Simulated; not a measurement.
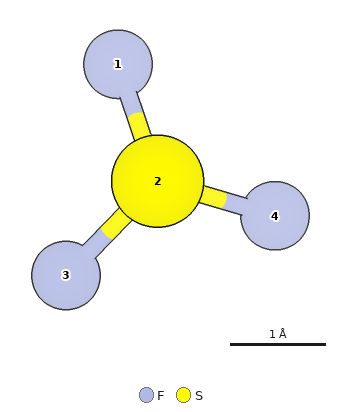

**Figure 1.** The input geometry (ball-and-stick view, seen on its broad side; atoms are numbered from 1 in the order of the input). Bond lengths as drawn: F–S 1.50 Å.

**SF$_{3}$ (charge +1): geometry relaxation (part 1 of 2)**

The run: geometry relaxation of SF$_{3}$, charge +1, SMILES F[S+](F)F. Method and program: CCSDTQ/STO-3G, RHF.

The geometry comes from this level: PBE0-D4/def2-TZVP. Figures and captions count atoms from 1; the log counts them from 0 in places.

Input
```yaml
crystal:
  periodic: [false, false, false]
  atoms:
    - symbol: F
      position_ang: [0.623020, 0.191030, 1.167760]
    - symbol: S
      position_ang: [0.432770, -0.058560, -0.301740]
    - symbol: F
      position_ang: [-0.545420, -1.197460, -0.238600]
    - symbol: F
      position_ang: [-0.510370, 1.064990, -0.627420]
basis:
  gaussian: {orbitals: STO-3G, fitting: {mean_field: def2-universal-jkfit}}
total_charge: 1
correlation: {method: ccsdtq, frozen_orbitals: {F: 1, S: 5}}
accuracy: high
output: {orbitals: {seedname: orbitals}}
relax: {escape_saddle: false}
```

Run as:
```bash
dft run run.yaml --threads 1 --pin off --max-ram 3480MiB --events-out events.jsonl --progress --plain --runs-dir runs
```

What the program printed
```
The last accepted step is kept in runs//last_step.txt (removed where the run ends without a failure and the disk answers)
Functional definition: HF
  name "HF"
  exchange = exact_x
  correlation = 0
359 factors; integrals over basis functions are off by at most 8.7e-3 eV
mean field evaluation 1: about -18685.0494 eV, gradient 3.6e1 eV
mean field evaluation 2: about -18690.2976 eV, gradient 8.1e0 eV
mean field evaluation 4: about -18690.6231 eV, gradient 3.0e-1 eV
mean field evaluation 8: about -18685.0481 eV, gradient 3.6e1 eV
mean field -18690.62448885 eV, -686.8677810049 hartree, gradient 2.3e-8 eV, S^2 0.000000; 0 other end points of the search recorded, 0 dependent functions left out
8 core orbitals not correlated: weight in the atoms' cores, before any rotation towards them, 1.000 or more for the frozen orbitals, at most 0.000 for the correlated occupied ones
reference -18690.62448885 eV, -686.8677810049 hartree; 13, 13 occupied and 3, 3 virtual orbitals, 359 factors
second order -2.55433424 eV of doubles, -0.00000000 eV of singles
cycle   1  -2.94940300 eV  change   -4.0e-1 eV  update   9.2e-2
cycle   2  -3.28437734 eV  change   -3.3e-1 eV  update   4.7e-2
cycle   3  -3.44575839 eV  change   -1.6e-1 eV  update   3.3e-2
cycle   4  -3.48750606 eV  change   -4.2e-2 eV  update   1.3e-2
cycle   5  -3.49227872 eV  change   -4.8e-3 eV  update   1.4e-2
cycle   6  -3.49414615 eV  change   -1.9e-3 eV  update   9.2e-3
cycle   7  -3.49514307 eV  change   -1.0e-3 eV  update   1.9e-3
cycle   8  -3.49390975 eV  change    1.2e-3 eV  update   9.3e-4
cycle   9  -3.49403372 eV  change   -1.2e-4 eV  update   7.0e-4
cycle  10  -3.49423808 eV  change   -2.0e-4 eV  update   1.1e-4
cycle  11  -3.49426736 eV  change   -2.9e-5 eV  update   9.8e-5
cycle  12  -3.49428015 eV  change   -1.3e-5 eV  update   5.3e-5
cycle  13  -3.49428806 eV  change   -7.9e-6 eV  update   3.8e-5
cycle  14  -3.49428744 eV  change    6.2e-7 eV  update   7.2e-6
cycle  15  -3.49428171 eV  change    5.7e-6 eV  update   1.8e-6
cycle  16  -3.49428069 eV  change    1.0e-6 eV  update   2.0e-6
cycle  17  -3.49428072 eV  change   -2.8e-8 eV  update   7.3e-7
cycle  18  -3.49428086 eV  change   -1.4e-7 eV  update   3.1e-7
cycle  19  -3.49428096 eV  change   -1.0e-7 eV  update   1.1e-7
cycle  20  -3.49428098 eV  change   -1.5e-8 eV  update   5.1e-8
cycle  21  -3.49428097 eV  change    7.8e-9 eV  update   4.5e-8
cycle  22  -3.49428076 eV  change    2.1e-7 eV  update   4.4e-8
cycle  23  -3.49428070 eV  change    6.1e-8 eV  update   2.0e-8
cycle  24  -3.49428067 eV  change    3.0e-8 eV  update   1.1e-8
cycle  25  -3.49428066 eV  change    1.2e-8 eV  update   7.9e-9
cycle  26  -3.49428066 eV  change    1.1e-9 eV  update   5.4e-9
cycle  27  -3.49428066 eV  change   1.5e-10 eV  update   2.5e-9
the calculation of the forces begins
relax step   1: F+E_penalty+E_count = -18694.11876951 eV  Δ(F+E_penalty+E_count) = +0.000e0 eV  max|allowed force component| = 1.137e1 eV/Å  Δτ_max = 0.0000 Å  (43 SCF iters, accepted)
these checks for a lower state are left out or cut short: starts, cluster_reference, orbital_swaps, neighbouring_geometries, increment
359 factors; integrals over basis functions are off by at most 8.7e-3 eV
mean field evaluation 16: about -18691.7994 eV, gradient 5.6e-9 eV
mean field -18691.79935275 eV, -686.9109564570 hartree, gradient 5.6e-9 eV, S^2 0.000000; 0 other end points of the search recorded, 0 dependent functions left out
8 core orbitals not correlated: weight in the atoms' cores, before any rotation towards them, 1.000 or more for the frozen orbitals, at most 0.000 for the correlated occupied ones
reference -18691.79935275 eV, -686.9109564570 hartree; 13, 13 occupied and 3, 3 virtual orbitals, 359 factors
second order -2.78414217 eV of doubles, -0.00000000 eV of singles
cycle   1  -3.32370576 eV  change   -5.4e-1 eV  update   1.0e-1
cycle   2  -3.71160961 eV  change   -3.9e-1 eV  update   5.2e-2
cycle   3  -3.90752750 eV  change   -2.0e-1 eV  update   3.9e-2
cycle   4  -3.95480614 eV  change   -4.7e-2 eV  update   1.6e-2
cycle   5  -3.96931814 eV  change   -1.5e-2 eV  update   1.7e-2
cycle   6  -3.97520031 eV  change   -5.9e-3 eV  update   1.6e-2
cycle   7  -3.97802149 eV  change   -2.8e-3 eV  update   4.0e-3
cycle   8  -3.97594496 eV  change    2.1e-3 eV  update   1.8e-3
cycle   9  -3.97622041 eV  change   -2.8e-4 eV  update   1.6e-3
cycle  10  -3.97649133 eV  change   -2.7e-4 eV  update   7.9e-4
cycle  11  -3.97662695 eV  change   -1.4e-4 eV  update   1.8e-4
cycle  12  -3.97666274 eV  change   -3.6e-5 eV  update   1.2e-4
cycle  13  -3.97669435 eV  change   -3.2e-5 eV  update   1.6e-4
cycle  14  -3.97669168 eV  change    2.7e-6 eV  update   7.7e-5
cycle  15  -3.97668058 eV  change    1.1e-5 eV  update   3.7e-5
cycle  16  -3.97667907 eV  change    1.5e-6 eV  update   9.6e-6
cycle  17  -3.97667940 eV  change   -3.3e-7 eV  update   2.7e-6
cycle  18  -3.97668025 eV  change   -8.5e-7 eV  update   2.3e-6
cycle  19  -3.97668085 eV  change   -6.0e-7 eV  update   2.8e-6
cycle  20  -3.97668100 eV  change   -1.5e-7 eV  update   1.7e-7
cycle  21  -3.97668096 eV  change    3.8e-8 eV  update   4.1e-7
cycle  22  -3.97668066 eV  change    2.9e-7 eV  update   7.2e-8
cycle  23  -3.97668058 eV  change    8.7e-8 eV  update   4.4e-8
cycle  24  -3.97668056 eV  change    2.2e-8 eV  update   5.6e-8
cycle  25  -3.97668054 eV  change    2.0e-8 eV  update   6.8e-8
cycle  26  -3.97668053 eV  change    4.3e-9 eV  update   7.2e-9
cycle  27  -3.97668053 eV  change   3.6e-10 eV  update   7.5e-9
cycle  28  -3.97668053 eV  change    2.5e-9 eV  update   6.1e-9
cycle  29  -3.97668053 eV  change    1.2e-9 eV  update   4.3e-9
cycle  30  -3.97668053 eV  change   3.7e-10 eV  update   6.0e-9
cycle  31  -3.97668053 eV  change   6.2e-10 eV  update   1.5e-9
the calculation of the forces begins
relax step   2: F+E_penalty+E_count = -18695.77603328 eV  Δ(F+E_penalty+E_count) = -1.657e0 eV  max|allowed force component| = 6.021e0 eV/Å  Δτ_max = 0.0620 Å  (39 SCF iters, accepted)
these checks for a lower state are left out or cut short: starts, cluster_reference, orbital_swaps, neighbouring_geometries, increment
359 factors; integrals over basis functions are off by at most 8.7e-3 eV
mean field -18691.80920045 eV, -686.9113183534 hartree, gradient 1.0e-8 eV, S^2 0.000000; 0 other end points of the search recorded, 0 dependent functions left out
8 core orbitals not correlated: weight in the atoms' cores, before any rotation towards them, 1.000 or more for the frozen orbitals, at most 0.000 for the correlated occupied ones
reference -18691.80920045 eV, -686.9113183534 hartree; 13, 13 occupied and 3, 3 virtual orbitals, 359 factors
second order -3.19269897 eV of doubles, -0.00000000 eV of singles
cycle   1  -3.95626099 eV  change   -7.6e-1 eV  update   1.1e-1
cycle   2  -4.45712770 eV  change   -5.0e-1 eV  update   5.8e-2
cycle   3  -4.68436934 eV  change   -2.3e-1 eV  update   4.6e-2
cycle   4  -4.72976469 eV  change   -4.5e-2 eV  update   1.9e-2
cycle   5  -4.76022344 eV  change   -3.0e-2 eV  update   1.7e-2
cycle   6  -4.77437463 eV  change   -1.4e-2 eV  update   2.3e-2
cycle   7  -4.78078209 eV  change   -6.4e-3 eV  update   1.6e-2
cycle   8  -4.77786522 eV  change    2.9e-3 eV  update   3.4e-3
cycle   9  -4.77766385 eV  change    2.0e-4 eV  update   3.6e-3
cycle  10  -4.77894461 eV  change   -1.3e-3 eV  update   3.4e-3
cycle  11  -4.77923467 eV  change   -2.9e-4 eV  update   2.7e-3
cycle  12  -4.77943726 eV  change   -2.0e-4 eV  update   3.3e-4
cycle  13  -4.77956049 eV  change   -1.2e-4 eV  update   4.3e-4
cycle  14  -4.77951316 eV  change    4.7e-5 eV  update   3.5e-4
cycle  15  -4.77947298 eV  change    4.0e-5 eV  update   3.1e-4
cycle  16  -4.77948382 eV  change   -1.1e-5 eV  update   1.7e-4
cycle  17  -4.77948587 eV  change   -2.0e-6 eV  update   2.3e-4
cycle  18  -4.77949376 eV  change   -7.9e-6 eV  update   9.9e-5
cycle  19  -4.77949731 eV  change   -3.5e-6 eV  update   4.0e-6
cycle  20  -4.77949789 eV  change   -5.9e-7 eV  update   1.7e-6
cycle  21  -4.77949784 eV  change    5.5e-8 eV  update   4.5e-6
cycle  22  -4.77949765 eV  change    1.8e-7 eV  update   1.5e-6
cycle  23  -4.77949760 eV  change    5.7e-8 eV  update   1.3e-6
cycle  24  -4.77949749 eV  change    1.1e-7 eV  update   4.6e-7
cycle  25  -4.77949740 eV  change    8.9e-8 eV  update   5.8e-7
cycle  26  -4.77949727 eV  change    1.3e-7 eV  update   1.4e-7
cycle  27  -4.77949729 eV  change   -1.7e-8 eV  update   1.6e-7
cycle  28  -4.77949728 eV  change    8.6e-9 eV  update   2.2e-7
cycle  29  -4.77949727 eV  change    1.1e-8 eV  update   2.0e-7
cycle  30  -4.77949726 eV  change    4.7e-9 eV  update   1.8e-7
cycle  31  -4.77949726 eV  change  -5.7e-10 eV  update   3.6e-8
cycle  32  -4.77949726 eV  change    4.4e-9 eV  update   1.1e-7
cycle  33  -4.77949725 eV  change    7.5e-9 eV  update   7.7e-9
cycle  34  -4.77949725 eV  change    2.4e-9 eV  update   5.8e-9
cycle  35  -4.77949725 eV  change    1.5e-9 eV  update   1.4e-9
the calculation of the forces begins
relax step   3: F+E_penalty+E_count = -18696.58869770 eV  Δ(F+E_penalty+E_count) = -8.127e-1 eV  max|allowed force component| = 4.908e-1 eV/Å  Δτ_max = 0.0875 Å  (40 SCF iters, accepted)
these checks for a lower state are left out or cut short: starts, cluster_reference, orbital_swaps, neighbouring_geometries, increment
359 factors; integrals over basis functions are off by at most 8.7e-3 eV
mean field -18691.71126895 eV, -686.9077194370 hartree, gradient 2.6e-8 eV, S^2 0.000000; 0 other end points of the search recorded, 0 dependent functions left out; unrestricted orbitals would lower it
8 core orbitals not correlated: weight in the atoms' cores, before any rotation towards them, 1.000 or more for the frozen orbitals, at most 0.000 for the correlated occupied ones
reference -18691.71126895 eV, -686.9077194370 hartree; 13, 13 occupied and 3, 3 virtual orbitals, 359 factors
second order -3.24966526 eV of doubles, -0.00000000 eV of singles
cycle   1  -4.03974182 eV  change   -7.9e-1 eV  update   1.1e-1
cycle   2  -4.55808878 eV  change   -5.2e-1 eV  update   5.9e-2
cycle   3  -4.78676597 eV  change   -2.3e-1 eV  update   4.7e-2
cycle   4  -4.83111446 eV  change   -4.4e-2 eV  update   2.0e-2
cycle   5  -4.86305136 eV  change   -3.2e-2 eV  update   1.7e-2
cycle   6  -4.87877192 eV  change   -1.6e-2 eV  update   2.3e-2
cycle   7  -4.88516834 eV  change   -6.4e-3 eV  update   1.8e-2
cycle   8  -4.88219152 eV  change    3.0e-3 eV  update   3.5e-3
cycle   9  -4.88189961 eV  change    2.9e-4 eV  update   4.1e-3
cycle  10  -4.88344854 eV  change   -1.5e-3 eV  update   3.8e-3
cycle  11  -4.88372943 eV  change   -2.8e-4 eV  update   3.3e-3
cycle  12  -4.88397705 eV  change   -2.5e-4 eV  update   4.8e-4
cycle  13  -4.88411343 eV  change   -1.4e-4 eV  update   4.7e-4
cycle  14  -4.88405076 eV  change    6.3e-5 eV  update   4.1e-4
cycle  15  -4.88400102 eV  change    5.0e-5 eV  update   3.8e-4
cycle  16  -4.88401641 eV  change   -1.5e-5 eV  update   2.0e-4
cycle  17  -4.88401866 eV  change   -2.3e-6 eV  update   3.3e-4
cycle  18  -4.88402867 eV  change   -1.0e-5 eV  update   1.6e-4
cycle  19  -4.88403328 eV  change   -4.6e-6 eV  update   9.2e-6
cycle  20  -4.88403456 eV  change   -1.3e-6 eV  update   4.7e-6
cycle  21  -4.88403392 eV  change    6.4e-7 eV  update   4.3e-6
cycle  22  -4.88403357 eV  change    3.5e-7 eV  update   2.6e-6
cycle  23  -4.88403338 eV  change    1.9e-7 eV  update   2.3e-6
cycle  24  -4.88403334 eV  change    4.3e-8 eV  update   4.3e-7
cycle  25  -4.88403326 eV  change    7.2e-8 eV  update   8.0e-7
cycle  26  -4.88403310 eV  change    1.6e-7 eV  update   2.1e-7
cycle  27  -4.88403313 eV  change   -2.5e-8 eV  update   2.4e-7
cycle  28  -4.88403311 eV  change    1.7e-8 eV  update   3.1e-7
cycle  29  -4.88403310 eV  change    1.1e-8 eV  update   1.1e-7
cycle  30  -4.88403309 eV  change    3.3e-9 eV  update   3.4e-7
cycle  31  -4.88403310 eV  change   -4.1e-9 eV  update   4.6e-8
cycle  32  -4.88403310 eV  change  -1.0e-10 eV  update   1.6e-7
cycle  33  -4.88403309 eV  change    3.1e-9 eV  update   4.4e-8
cycle  34  -4.88403309 eV  change   6.1e-10 eV  update   4.9e-9
cycle  35  -4.88403309 eV  change    1.4e-9 eV  update   4.9e-9
cycle  36  -4.88403309 eV  change   9.4e-10 eV  update   8.8e-9
cycle  37  -4.88403309 eV  change   4.1e-10 eV  update   1.6e-8
cycle  38  -4.88403309 eV  change   3.4e-10 eV  update   2.0e-9
the calculation of the forces begins
```

The run behind this (4 atoms in its input) took 4.4 min of wall time on one thread of Intel Xeon 6975P-C (Granite Rapids). The host was shared, so the time is rough. The program was a development build.
